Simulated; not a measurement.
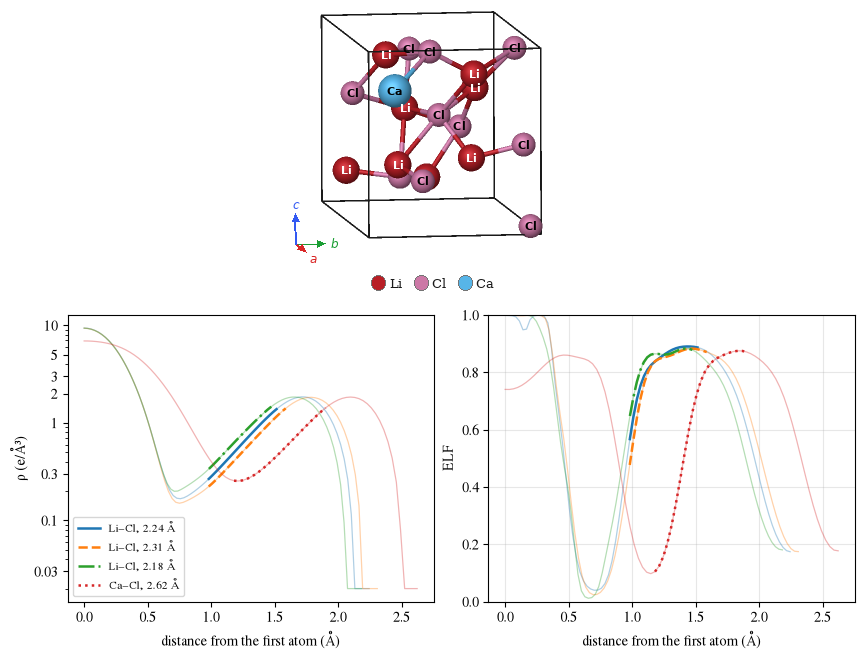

Figure. Li$_{8}$CaCl$_{10}$ (amorphous cell). Valence pseudo-density and electron localisation function along straight lines between neighbouring atoms. Thin, pale parts lie inside the atomic spheres. The structure is drawn too.

Not relaxed (largest force 1.3 eV/Å).

These are results of an electronic-structure code, DFT PBE, scalar-relativistic, plane waves, PAW, not measurements.

The density is the valence pseudo-density of a PAW calculation; it isn't the true density close to the nuclei.

Input file:

```
crystal:
  lattice:
    - [7.621665, -0.188185, -0.03944]
    - [-0.188185, 7.322783, -0.152923]
    - [-0.03944, -0.152923, 7.684223]
  atoms:
    - { symbol: Li, position: [0.2883898015, 0.8111577186, 0.6536068965] }
    - { symbol: Li, position: [0.6779739384, 0.6839070535, 0.3540632032] }
    - { symbol: Li, position: [0.5777330255, 0.283477721, 0.3046506676] }
    - { symbol: Li, position: [0.0490976967, 0.5948799273, 0.1297715919] }
    - { symbol: Li, position: [0.3985376915, 0.2640323991, 0.8611361022] }
    - { symbol: Li, position: [0.1884488911, 0.090030693, 0.2027438244] }
    - { symbol: Li, position: [0.6837578796, 0.6979060241, 0.8056578192] }
    - { symbol: Li, position: [0.1361454683, 0.4442892103, 0.522329298] }
    - { symbol: Cl, position: [0.9007504539, 0.340922852, 0.2780723029] }
    - { symbol: Cl, position: [0.7476938888, 0.9680828967, 0.4332393191] }
    - { symbol: Cl, position: [0.1030500232, 0.4803397096, 0.8331658957] }
    - { symbol: Cl, position: [0.1029086804, 0.7716595702, 0.4091933016] }
    - { symbol: Cl, position: [0.9740251734, 0.9454508992, 0.0400343266] }
    - { symbol: Cl, position: [0.4608973521, 0.5538934801, 0.5446340393] }
    - { symbol: Cl, position: [0.4883621859, 0.9873725504, 0.9027613608] }
    - { symbol: Cl, position: [0.7012602493, 0.4368443398, 0.9342723706] }
    - { symbol: Cl, position: [0.2237186561, 0.1183461119, 0.6238921612] }
    - { symbol: Cl, position: [0.3153395574, 0.3676218227, 0.1872439601] }
    - { symbol: Ca, position: [0.9132468965, 0.1760144185, 0.7696290957] }
basis:
  ecutwfc: 420
kpoints:
  mp_grid: { grid: [3, 3, 3] }
hamiltonian:
  xc: pbe
scf:
  occupations: { method: fermi_dirac, width: 0.0991 }
output:
  forces: true
  stress: true
  eigenvalues: true
  populations: true
  write_density: true
  write_potential: true
  elf: true
  volumetric_format: npy
```

Launched as:

```sh
dft run input.yaml --threads 2 --pin off --max-ram 5120MiB --backend cpu --events-out ev --progress --plain --runs-dir out
```

Question: What kind of bonding do the profiles show?

Answer: Li–Cl (2.24 Å): the density is about 0.41 e/Å³ at the midpoint; the ELF peaks at about 0.90 in the valence shell of Cl, 0.8 Å from its nucleus, and falls to about 0.05 next to Li (a largely ionic contact).
Li–Cl (2.31 Å): the density is about 0.37 e/Å³ at the midpoint; the ELF peaks at about 0.90 in the valence shell of Cl, 0.8 Å from its nucleus, and falls to about 0 next to Li: an ionic contact with no shared pair.
Li–Cl (2.18 Å): ρ at the midpoint is about 0.47 e/Å³; the ELF peaks at about 0.90 in the valence shell of Cl, 0.8 Å from its nucleus, and falls to about 0 next to Li; an ionic contact with no shared pair.
Ca–Cl (2.62 Å): ρ at the midpoint is about 0.28 e/Å³; the ELF peaks at about 0.90 in the valence shell of Cl, 0.8 Å from its nucleus, and is about 0.25 at the midpoint; a largely ionic contact.

Time and hardware: the PBE single point behind this (19 atoms in its input) needed 62 s of wall time on 2 threads of Arm Neoverse N1, with a peak memory of 0.85 GiB. The host was shared with other jobs. The program was a development build.
